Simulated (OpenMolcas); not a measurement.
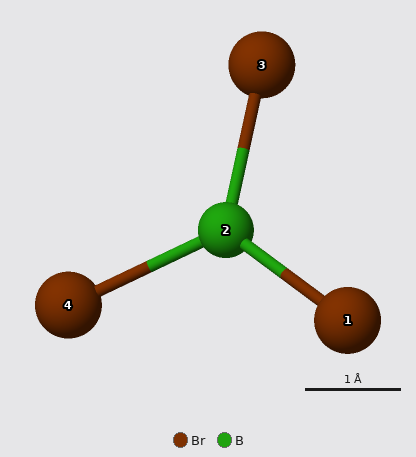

*The input geometry (ball-and-stick view, seen at a tilt; atoms are numbered from 1 in the order of the input).*

Bond lengths as drawn: B–Br 1.88 Å.

# BBr₃: single-point calculation (part 1 of 2)

BBr₃, SMILES BrB(Br)Br, computed with RI-MP2/cc-pVTZ, RHF (OpenMolcas 26.06).

The geometry comes from this level: GFN2-xTB.

The program's output:
```
--- Start Module: gateway ---

                                              &GATEWAY

                       available to each process: 1.9 GB of memory, 1 thread

 Basis Set     1 Label: BR.CC-PVTZ
 Basis set is read from library:.
 basistype.tbl is not found

 Basis Set     2 Label: B.CC-PVTZ
 Basis set is read from library:.
 basistype.tbl is not found

 Basis Set     3 Label: BR.CC-PVTZ
 Basis set is read from library:.
 basistype.tbl is not found

++    Symmetry information:
      ---------------------

                    Character Table for C1

                             E
                    a        1  x, y, xy, Rz, z, xz, Ry, yz, Rx, I
--

++    Basis set information:
      ----------------------

      Basis set label: BR.CC-PVTZ.........

      Electronic valence basis set:
      ------------------
      Associated Effective Charge  35.000000 au
      Associated Actual Charge     35.000000 au
      Nuclear Model: Point charge

      Shell  nPrim  nBasis  Cartesian Spherical Contaminant
         s      20       6        X
         p      13       5        X
         d       9       3                 X
         f       1       1                 X

      Basis set label: B.CC-PVTZ.........

      Electronic valence basis set:
      ------------------
      Associated Effective Charge   5.000000 au
      Associated Actual Charge      5.000000 au
      Nuclear Model: Point charge

      Shell  nPrim  nBasis  Cartesian Spherical Contaminant
         s      10       4        X
         p       5       3        X
         d       2       2                 X
         f       1       1                 X

      Basis set label: BR.CC-PVTZ.........

      Electronic valence basis set:
      ------------------
      Associated Effective Charge  35.000000 au
      Associated Actual Charge     35.000000 au
      Nuclear Model: Point charge

      Shell  nPrim  nBasis  Cartesian Spherical Contaminant
         s      20       6        X
         p      13       5        X
         d       9       3                 X
         f       1       1                 X
--

++    Molecular structure info:
      -------------------------

                    ************************************************
                    **** Cartesian Coordinates / bohr, angstrom ****
                    ************************************************

     Center  Label                x              y              z                     x              y              z
        1      BR1             -2.884138      -1.761773       1.083607             -1.526220      -0.932290       0.573420
        2      B2              -0.000416       0.001323       0.001096             -0.000220       0.000700       0.000580
        3      BR3              3.188988      -0.840493       1.311054              1.687540      -0.444770       0.693780
        4      BR4             -0.304435       2.600943      -2.395757             -0.161100       1.376360      -1.267780

                    ***************************************
                    *    InterNuclear Distances / bohr    *
                    ***************************************

               1 BR1           2 B2            3 BR3           4 BR4
    1 BR1      0.000000
    2 B2       3.549111        0.000000
    3 BR3      6.146816        3.549217        0.000000
    4 BR4      6.147693        3.548994        6.147190        0.000000

                    *******************************************
                    *    InterNuclear Distances / angstrom    *
                    *******************************************

               1 BR1           2 B2            3 BR3           4 BR4
    1 BR1      0.000000
    2 B2       1.878109        0.000000
    3 BR3      3.252755        1.878165        0.000000
    4 BR4      3.253219        1.878047        3.252953        0.000000
--

            Nuclear Potential Energy            745.75445364 au

--- Stop Module: gateway /rc=_RC_ALL_IS_WELL_ ---
--- Module gateway spent 3 seconds ---

--- Start Module: seward ---

                                              &SEWARD

                       available to each process: 1.9 GB of memory, 1 thread

               SEWARD will generate:
                  Multipole Moment integrals up to order  2
                  Kinetic Energy integrals
                  Nuclear Attraction integrals (point charge)
                  One-Electron Hamiltonian integrals
                  Velocity integrals
                  Orbital angular momentum around (  0.0001  -0.0004  -0.0003 )
                  Velocity quadrupole around (  0.0001  -0.0004  -0.0003 )
                  RI decomposed two-electron repulsion integrals stored Cholesky style
                   - acCD auxiliary basis
                   - CD Threshold:   1.00E-04

                   Integrals are discarded if absolute value <: 1.00E-14
                   Integral cutoff threshold is set to       <: 1.00E-16

            Nuclear Potential Energy            745.75445364 au

      Basis set specifications :
      Symmetry species         a
      Basis functions          159

--- Stop Module: seward /rc=_RC_ALL_IS_WELL_ ---
--- Module seward spent 5 seconds ---

--- Start Module: scf ---

                                                &SCF

                       available to each process: 1.9 GB of memory, 1 thread

++    Input section:
      --------------

      Header of the integral files:

      Cartesian coordinates in angstrom:
      -----------------------------------------------------
      No.  Label        X            Y            Z
      -----------------------------------------------------
       1   BR1       -1.52622000  -0.93229000   0.57342000
       2   B2        -0.00022000   0.00070000   0.00058000
       3   BR3        1.68754000  -0.44477000   0.69378000
       4   BR4       -0.16110000   1.37636000  -1.26778000
      -----------------------------------------------------
      Nuclear repulsion energy =  745.75445364
--

++    Orbital specifications:
      -----------------------

      Symmetry species               1
                                     a
      Frozen orbitals                0
      Occupied orbitals             55
      Secondary orbitals           104
      Deleted orbitals               0
      Total number of orbitals     159
      Number of basis functions    159
--

      Molecular charge                           0.000

++    Optimization specifications:
      ----------------------------

      SCF Algorithm: LK-RI/DF
      LK screening threshold:                     4.50E-02
      Local-Exchange (LK) algorithm.
       - the density matrix is decomposed
      The actual AO density is used
      Number of density matrices in core                 5
      Maximum number of NDDO SCF iterations            400
      Maximum number of HF SCF iterations              400
      Threshold for SCF energy change             1.00E-09
      Threshold for density matrix                1.00E-04
      Threshold for Fock matrix                   1.50E-04
      Threshold for linear dependence             1.00E-09
      Threshold at which DIIS is turned on        1.50E-01
      Maximum depth in the DIIS procedure                5
      Maximum depth in the BFGS Hessian update          30
      Threshold at which QNR/C2DIIS is turned on  7.50E-02
      Threshold for Norm(delta) (QNR/C2DIIS)      1.00E-03
      All orbitals punched on: SCFORB
--

      Input vectors read from INPORB
      Orbital file label: *Guess orbitals

++ Convergence information
                                   SCF        iterations: Energy and convergence statistics

Iter     Tot. SCF        One-elec.       Two-elec.     Energy      Max Dij or  Max Fij      DNorm      TNorm      AccCon     Time
         Energy          Energy          Energy        Change      Delta Norm                                                in Sec.

 The total and one-electron energies are shifted by a value of      7000. a.u.

   1  -741.817867273 -5269.741536950  3782.169216042   0.00E+00    2.55E-01*   1.06E+00*    1.49E+01   7.06E+02   None         1.
   2  -742.083652481 -5270.979355332  3783.141249216  -2.66E-01*   3.22E-01*   1.11E-01*    1.52E+01   7.06E+02   EDIIS        1.
   3  -742.128653207 -5269.712592460  3781.829485618  -4.50E-02*   5.14E-02*   4.49E-02*    1.50E+01   7.06E+02   EDIIS        1.
   4  -742.178234203 -5270.475877606  3782.543189768  -4.96E-02*   2.75E-02*   1.36E-02*    1.51E+01   7.06E+02   c2DIIS       1.
   5  -742.181120965 -5270.269410831  3782.333836230  -2.89E-03*   8.36E-03*   2.91E-03*    1.51E+01   7.06E+02   QNRc2DIIS    1.
   6  -742.181268287 -5270.298530196  3782.362808273  -1.47E-04*   8.80E-03*   2.09E-03*    1.51E+01   7.06E+02   QNRc2DIIS    1.
   7  -742.181306718 -5270.279218493  3782.343458140  -3.84E-05*   1.52E-03*   6.29E-04*    1.51E+01   7.06E+02   QNRc2DIIS    1.
   8  -742.181311477 -5270.285940742  3782.350175629  -4.76E-06*   3.14E-04    6.61E-05     1.51E+01   7.06E+02   QNRc2DIIS    1.
   9  -742.181311606 -5270.290966824  3782.355201582  -1.29E-07*   2.47E-05    7.86E-06     1.51E+01   7.06E+02   QNRc2DIIS    1.
  10  -742.181311608 -5270.287940846  3782.352175603  -1.66E-09*   7.12E-06    2.83E-06     1.51E+01   7.06E+02   QNRc2DIIS    1.
  11  -742.181311608 -5270.288666672  3782.352901428  -2.27E-10    3.66E-06    5.49E-07     1.51E+01   7.06E+02   QNRc2DIIS    1.

       Convergence after  11 Iterations
--

 *****************************************************************************************************************************
 *                                             SCF/KS-DFT Program, Final results                                             *
 *                                                       Final Results                                                       *
 *****************************************************************************************************************************

::    Total SCF energy                              -7742.1813116078
      One-electron energy                          -12270.2886666720
      Two-electron energy                            3782.3529014284
      Nuclear repulsion energy                        745.7544536357
      Kinetic energy (interpolated)                  7742.4349948388
      Virial theorem                                    0.9999672347
      Total spin, S(S+1)                                0.0000000000
      Total spin, S                                     0.0000000000
      Max non-diagonal density matrix element           0.0000026905
      Max non-diagonal Fock matrix element              0.0000003291

      All orbitals with orbital energies smaller than  E(LUMO)+0.5 are printed

++    Molecular orbitals:
      -------------------

      Title: SCF orbitals

      Molecular orbitals for symmetry species 1: a

          Orbital            1         2         3         4         5         6         7         8         9        10
          Energy         -490.0423 -490.0422 -490.0422  -65.1835  -65.1835  -65.1835  -58.5382  -58.5382  -58.5382  -58.5377
          Occ. No.          2.0000    2.0000    2.0000    2.0000    2.0000    2.0000    2.0000    2.0000    2.0000    2.0000
```

Time and hardware: the OpenMolcas run behind this (4 atoms in its input) took 23 s of wall time on one thread of Arm Neoverse V1. Launch command: `pymolcas job.inp > job.log`. The host was shared with other jobs, which can slow a run.
